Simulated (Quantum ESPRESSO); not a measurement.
# Band gap under strain: 1T-GeSe₂ monolayer

Runs of 1T-GeSe₂ monolayer, by PBE in Quantum ESPRESSO; each point is a run of its own.

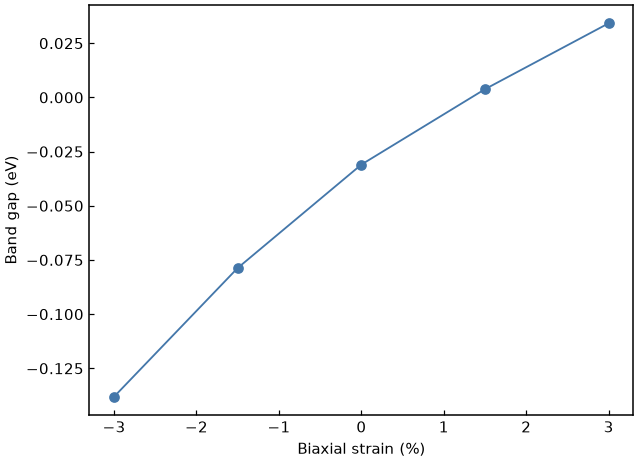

The gap is −0.03 eV in the starting cell, from which the strain counts, −0.14 eV at −3 % and 0.03 eV at +3 %. The gaps are taken between the mesh's k-points, so a finer mesh can make them a little smaller.

| Biaxial strain (%) | Band gap (eV) |
| --- | --- |
| −3 | −0.138 |
| −1.5 | −0.0787 |
| 0 | −0.0310 |
| 1.5 | 0.00380 |
| 3 | 0.0342 |

Unless a measurement is named, the values are calculated.

Measured cost: 4.9 min on 2 MPI ranks of Arm Neoverse V1, shared host (Quantum ESPRESSO, whole script of 5 runs, PBE, GeSe2, k-mesh 12×12×1, cutoff 40 Ry).

[This study's Quantum ESPRESSO runs used version 7.5.]
